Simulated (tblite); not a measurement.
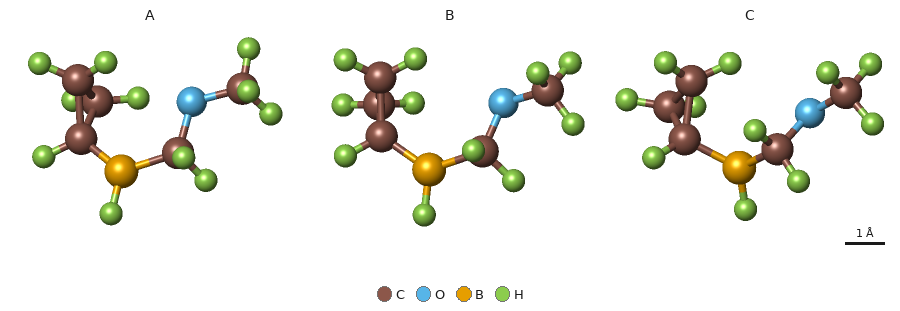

3 geometries from one relaxation of C5H11BO, in shuffled order. The picture is a ball-and-stick view, seen from a free direction.

Level of theory: tblite, GFN2-xTB geometry optimisation, gas phase. 

### Put them in the order of the run, from the start to the converged end.

C, B, A. They are steps 0, 51, 124, at +20.0 kcal/mol, +4.67 kcal/mol relative to the last. After 124 geometry steps the energy has fallen by 20.0 kcal/mol. The atom that moves furthest after the best rigid fit is an H atom (1.78 Å). Largest moves by element: H 1.78 Å, B 0.90 Å, C 0.74 Å, O 0.59 Å. Some distances before and after: B–C 1.591 → 1.535 Å, C–H 1.122 → 1.077 Å, C–C 1.514 → 1.475 Å, C–H 1.112 → 1.089 Å. Among the angles between lasting bonds that change: O–C–B 104.0° → 116.6°, C–B–C 114.0° → 125.3°, B–C–C 110.8° → 121.9°.

Run time: the GFN2-xTB geometry optimisation behind this (18 atoms in its input) took 0.59 s on one thread of Arm Neoverse V2, with a peak memory of 0.18 GiB. The host was shared, so the time is rough.
